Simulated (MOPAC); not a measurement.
# C3H5N (SMILES CC=C=N): MNDO (COSMO acetone)

We compute a geometry optimisation of C3H5N. 

The calculation is run with MOPAC 23.2.5.

6 further runs of the same task are left out: 1 that didn't finish, 5 set aside as unsound or not needed.

### Step 1. Starting point

The species is C3H5N (9 atoms), meant as a singlet with charge 0. As SMILES, `CC=C=N`. The coordinates come from a PBE0-D4/def2-TZVP relaxation. The run starts from this shape.

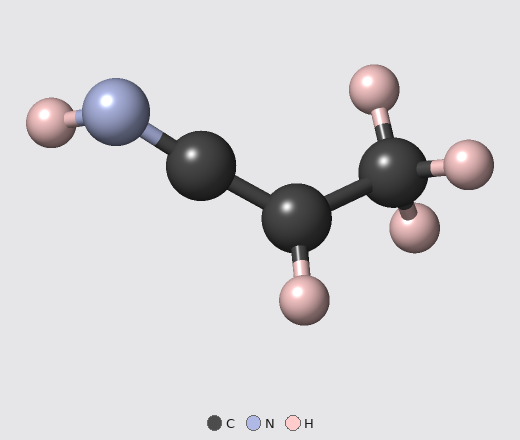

Viewed from a chosen angle; carbon dark grey, nitrogen light blue, hydrogen pink.

### Step 2. A structure relaxation at MNDO (COSMO acetone)

mol.xyz reads:

```xyz
9
C3H5N
C     -0.018800     0.625600    -1.138400
C      0.286800    -0.515100    -0.215100
C      0.132500    -0.465400     1.080800
N      0.103300    -0.373600     2.298700
H     -0.795200     0.355000    -1.859700
H     -0.362900     1.500100    -0.585400
H      0.869700     0.915800    -1.706400
H      0.651300    -1.450400    -0.627500
H     -0.778200    -0.638300     2.735900
```

calc.mop reads:

```
MNDO EF GNORM=1 EPS=20.5 CYCLES=200 AUX(PRECISION=6) THREADS=1
C3H5N

C  -0.01880 1  0.62560 1 -1.13840 1
C   0.28680 1 -0.51510 1 -0.21510 1
C   0.13250 1 -0.46540 1  1.08080 1
N   0.10330 1 -0.37360 1  2.29870 1
H  -0.79520 1  0.35500 1 -1.85970 1
H  -0.36290 1  1.50010 1 -0.58540 1
H   0.86970 1  0.91580 1 -1.70640 1
H   0.65130 1 -1.45040 1 -0.62750 1
H  -0.77820 1 -0.63830 1  2.73590 1
```

Launch:

```console
obabel mol.xyz -omop -xk "MNDO EF GNORM=1 EPS=20.5 CYCLES=200 AUX(PRECISION=6) THREADS=1" -O calc.mop
mopac calc.mop
```

calc.out:

```text
MOPAC v23.2.5
MNDO CALCULATION RESULTS

 *  MNDO       - The MNDO Hamiltonian to be used
 *  EPS=20.5   - USE COSMO IMPLICIT SOLVATION MODEL
 *  EF         - USE EF ROUTINE FOR MINIMUM SEARCH
 *  THREADS=1  - MULTI-THREADING NOT USED
 *  CYCLES=    - DO A MAXIMUM OF 200 STEPS
 *  GNORM      - EXIT WHEN GRADIENT NORM DROPS BELOW 1.000
 *  AUX        - OUTPUT AUXILIARY INFORMATION
MNDO EF GNORM=1 EPS=20.5 CYCLES=200 AUX(PRECISION=6) THREADS=1
 C3H5N

   ATOM   CHEMICAL          X               Y               Z
  NUMBER   SYMBOL      (ANGSTROMS)     (ANGSTROMS)     (ANGSTROMS)

     1       C         -0.01880000  *   0.62560000  *  -1.13840000  *
     2       C          0.28680000  *  -0.51510000  *  -0.21510000  *
     3       C          0.13250000  *  -0.46540000  *   1.08080000  *
     4       N          0.10330000  *  -0.37360000  *   2.29870000  *
     5       H         -0.79520000  *   0.35500000  *  -1.85970000  *
     6       H         -0.36290000  *   1.50010000  *  -0.58540000  *
     7       H          0.86970000  *   0.91580000  *  -1.70640000  *
     8       H          0.65130000  *  -1.45040000  *  -0.62750000  *
     9       H         -0.77820000  *  -0.63830000  *   2.73590000  *

          CARTESIAN COORDINATES

    NO.       ATOM           X           Y           Z

     1         C         -0.0188      0.6256     -1.1384
     2         C          0.2868     -0.5151     -0.2151
     3         C          0.1325     -0.4654      1.0808
     4         N          0.1033     -0.3736      2.2987
     5         H         -0.7952      0.3550     -1.8597
     6         H         -0.3629      1.5001     -0.5854
     7         H          0.8697      0.9158     -1.7064
     8         H          0.6513     -1.4504     -0.6275
     9         H         -0.7782     -0.6383      2.7359

           Empirical Formula: C3 H5 N  =     9 atoms

      MOLECULAR POINT GROUP   :   C1

      RHF CALCULATION, NO. OF DOUBLY OCCUPIED LEVELS = 11

          Geometry optimization using EF

          DIAGONAL MATRIX USED AS START HESSIAN

 CYCLE:     1 TIME:   0.008 TIME LEFT:  2.00D  GRAD.:    81.527 HEAT:  35.11482
 CYCLE:     2 TIME:   0.016 TIME LEFT:  2.00D  GRAD.:    52.143 HEAT:  34.33394
 CYCLE:     3 TIME:   0.004 TIME LEFT:  2.00D  GRAD.:    40.963 HEAT:  34.04687
 CYCLE:     4 TIME:   0.004 TIME LEFT:  2.00D  GRAD.:    20.500 HEAT:  33.72914
 CYCLE:     5 TIME:   0.008 TIME LEFT:  2.00D  GRAD.:    17.384 HEAT:  33.64439
 CYCLE:     6 TIME:   0.004 TIME LEFT:  2.00D  GRAD.:    13.389 HEAT:  33.56565
 CYCLE:     7 TIME:   0.004 TIME LEFT:  2.00D  GRAD.:    14.799 HEAT:  33.51927
 CYCLE:     8 TIME:   0.004 TIME LEFT:  2.00D  GRAD.:     5.159 HEAT:  33.47776
 CYCLE:     9 TIME:   0.004 TIME LEFT:  2.00D  GRAD.:     9.947 HEAT:  33.46819
 CYCLE:    10 TIME:   0.008 TIME LEFT:  2.00D  GRAD.:     5.584 HEAT:  33.45491
 CYCLE:    11 TIME:   0.008 TIME LEFT:  2.00D  GRAD.:     4.617 HEAT:  33.44410
 CYCLE:    12 TIME:   0.004 TIME LEFT:  2.00D  GRAD.:     1.531 HEAT:  33.43474
 CYCLE:    13 TIME:   0.004 TIME LEFT:  2.00D  GRAD.:     2.535 HEAT:  33.42358
 CYCLE:    14 TIME:   0.004 TIME LEFT:  2.00D  GRAD.:     2.860 HEAT:  33.40361
 CYCLE:    15 TIME:   0.004 TIME LEFT:  2.00D  GRAD.:     2.576 HEAT:  33.39756
 CYCLE:    16 TIME:   0.004 TIME LEFT:  2.00D  GRAD.:     2.169 HEAT:  33.39908
 CYCLE:    17 TIME:   0.004 TIME LEFT:  2.00D  GRAD.:     1.383 HEAT:  33.39718
 CYCLE:    18 TIME:   0.004 TIME LEFT:  2.00D  GRAD.:     2.648 HEAT:  33.38910
 CYCLE:    19 TIME:   0.004 TIME LEFT:  2.00D  GRAD.:     0.690 HEAT:  33.39339

     GRADIENT =  0.69034 IS LESS THAN CUTOFF =  1.00000

 -------------------------------------------------------------------------------
 MNDO EF GNORM=1 EPS=20.5 CYCLES=200 AUX(PRECISION=6) THREADS=1
 C3H5N

     GEOMETRY OPTIMISED USING EIGENVECTOR FOLLOWING (EF).
     SCF FIELD WAS ACHIEVED

                              MNDO CALCULATION

          FINAL HEAT OF FORMATION =         33.39338 KCAL/MOL =     139.71791 KJ/MOL
          VAN DER WAALS AREA      =        101.49 SQUARE ANGSTROMS

          DIELECTRIC ENERGY       =         -0.13558 EV
          COSMO AREA              =        101.49 SQUARE ANGSTROMS
          COSMO VOLUME            =         82.97 CUBIC ANGSTROMS

          GRADIENT NORM           =          0.69034          =       0.23011 PER ATOM
          IONIZATION POTENTIAL    =          9.453387 EV
          HOMO LUMO ENERGIES (EV) =         -9.453  0.723
          NO. OF FILLED LEVELS    =         11
          MOLECULAR WEIGHT        =         55.0792         POINT GROUP:  C1

          MOLECULAR DIMENSIONS (Angstroms)

            Atom       Atom       Distance
            H     9    H     7     5.05162
            H     8    H     6     3.08167
            H     5    N     4     2.32719

          SCF CALCULATIONS        =         27

          WALL-CLOCK TIME         =      0.109 SECONDS
          COMPUTATION TIME        =      0.110 SECONDS

   ATOM   CHEMICAL          X               Y               Z
  NUMBER   SYMBOL      (ANGSTROMS)     (ANGSTROMS)     (ANGSTROMS)

     1       C         -0.01337355  *   0.62568153  *  -1.15748887  *
     2       C          0.27823085  *  -0.49735852  *  -0.21448946  *
     3       C          0.11891017  *  -0.45926443  *   1.09118955  *
     4       N          0.10658457  *  -0.39378651  *   2.33544879  *
     5       H         -0.79738797  *   0.32347728  *  -1.88407507  *
     6       H         -0.36696042  *   1.54097386  *  -0.64102466  *
     7       H          0.89771915  *   0.89305589  *  -1.73273634  *
     8       H          0.65480329  *  -1.41766527  *  -0.67267462  *
     9       H         -0.75795644  *  -0.66509629  *   2.77833960  *

                             CARTESIAN COORDINATES

   1    C       -0.013373548     0.625681534    -1.157488874
   2    C        0.278230853    -0.497358517    -0.214489456
   3    C        0.118910169    -0.459264432     1.091189549
   4    N        0.106584568    -0.393786515     2.335448786
   5    H       -0.797387966     0.323477278    -1.884075068
   6    H       -0.366960420     1.540973864    -0.641024655
   7    H        0.897719149     0.893055894    -1.732736342
   8    H        0.654803295    -1.417665269    -0.672674615
   9    H       -0.757956438    -0.665096293     2.778339599

           Empirical Formula: C3 H5 N  =     9 atoms

      MOLECULAR POINT GROUP   :   C1

                  EIGENVALUES
 -39.08550 -34.33103 -26.97927 -19.98938 -16.97658 -14.96092 -14.50190 -13.78143
 -13.34905 -12.01433  -9.45339   0.72312   0.93832   3.85166   4.21839   4.30558
   4.60424   5.04570   5.72522   5.98260   7.30463

              NET ATOMIC CHARGES AND DIPOLE CONTRIBUTIONS

  ATOM NO.   TYPE          CHARGE      No. of ELECS.   s-Pop       p-Pop
    1          C           0.088050        3.9119     1.20455     2.70740
    2          C          -0.144611        4.1446     1.19351     2.95110
    3          C           0.047314        3.9527     1.23318     2.71950
    4          N          -0.227359        5.2274     1.69047     3.53689
    5          H          -0.000250        1.0003     1.00025
    6          H          -0.002476        1.0025     1.00248
    7          H          -0.000274        1.0003     1.00027
    8          H           0.087794        0.9122     0.91221
    9          H           0.151812        0.8482     0.84819
 DIPOLE           X         Y         Z       TOTAL
 POINT-CHG.    -0.561    -0.167    -0.889     1.064
 HYBRID        -0.793    -0.400    -0.302     0.938
 SUM           -1.354    -0.567    -1.191     1.890

          ATOMIC ORBITAL ELECTRON POPULATIONS

     Atom    s        px        py        pz
    1  C   1.20455   0.91763   0.88767   0.90211
    2  C   1.19351   1.09897   0.98977   0.86237
    3  C   1.23318   0.97068   0.84125   0.90758
    4  N   1.69047   1.26678   1.21634   1.05376
    5  H   1.00025
    6  H   1.00248
    7  H   1.00027
    8  H   0.91221
    9  H   0.84819

 *                    *
 * JOB ENDED NORMALLY *
 *                    *

 TOTAL JOB TIME:             0.11 SECONDS

 == MOPAC DONE ==
```

Wall time 0.14 s (1 thread of Intel Xeon Platinum 8259CL at 2.50GHz (Skylake/Cascade Lake), shared host).

The path in brief:

```csv
step,energy from the first frame kept (eV),largest force (eV/Å)
0,0.0000,2.6935
1,-0.0339,1.8513
2,-0.0463,1.3526
3,-0.0601,0.6389
4,-0.0638,0.4575
5,-0.0672,0.2789
6,-0.0692,0.4811
7,-0.0710,0.1354
8,-0.0714,0.3426
9,-0.0720,0.1360
10,-0.0725,0.1493
11,-0.0729,0.0391
12,-0.0733,0.0807
13,-0.0742,0.0881
14,-0.0745,0.0664
15,-0.0744,0.0586
16,-0.0745,0.0313
17,-0.0748,0.0622
18,-0.0746,0.0168
```

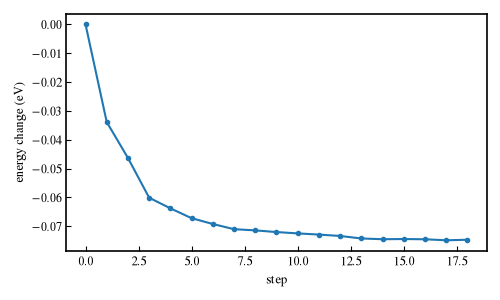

Energy along the run.

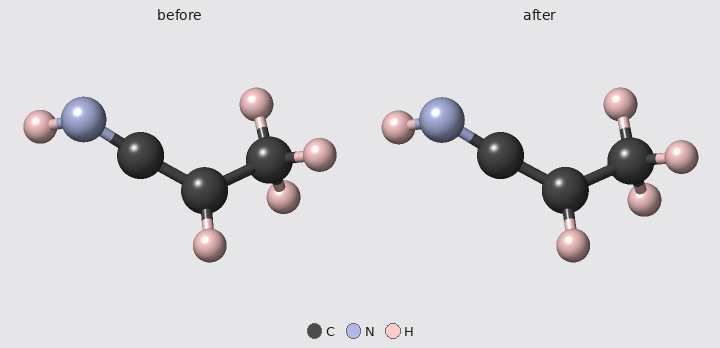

Before and after, at one scale.

After the run. Bond lengths: C1–C2 1.495 Å, C2–C3 1.316 Å, C3–N4 1.246 Å, C1–H5 1.111 Å, C1–H6 1.109 Å, C1–H7 1.110 Å, C2–H8 1.095 Å, N4–H9 1.009 Å. Some angles: C1–C2–C3 125.5°, C2–C3–N4 173.5°, C1–C2–H8 115.8°, C3–C2–H8 118.8°, C2–C1–H5 110.2°, C2–C1–H6 112.9°, C2–C1–H7 110.3°, C3–N4–H9 115.6°, H5–C1–H6 107.7°, H5–C1–H7 107.8°.

### Step 3. Summary of results

At MNDO (COSMO acetone):

```
         quantity          value
    dipole moment         1.89 D
      HOMO energy       -9.45 eV
      LUMO energy        0.72 eV
    HOMO–LUMO gap       10.18 eV
heat of formation  33.4 kcal/mol
```

In words: At the final geometry: Bond lengths: C1–C2 1.495 Å, C2–C3 1.316 Å, C3–N4 1.246 Å, C1–H5 1.111 Å, C1–H6 1.109 Å, C1–H7 1.110 Å, C2–H8 1.095 Å, N4–H9 1.009 Å. Some angles: C1–C2–C3 125.5°, C2–C3–N4 173.5°, C1–C2–H8 115.8°, C3–C2–H8 118.8°, C2–C1–H5 110.2°, C2–C1–H6 112.9°, C2–C1–H7 110.3°, C3–N4–H9 115.6°, H5–C1–H6 107.7°, H5–C1–H7 107.8°. The optimisation took 18 steps and changed the energy by -0.075 eV.
